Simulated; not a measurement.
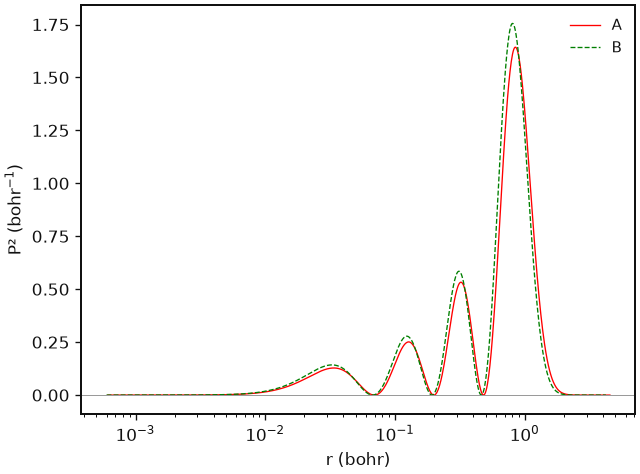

Two nuclei with the same 68 electrons, [Xe] 4f14, were computed: Pb¹⁴⁺; Po¹⁶⁺. Theory: scalar-relativistic Kohn-Sham, PBE, spin-unpolarised, spherical densities, finite nucleus (computed with the in-house radial solver).

The plot shows P² of the 5p orbital in both runs (large components where relativistic).

Question: Assign A and B.

Answer: A is Pb¹⁴⁺ (⟨r⟩ = 0.895 bohr, eigenvalue −333.3 eV); B is Po¹⁶⁺ (⟨r⟩ = 0.845 bohr, eigenvalue −400.7 eV). The larger nuclear charge pulls the orbital in.

Cost: two timed runs behind this took 4.2 s of wall time each, on one thread (processor not recorded).
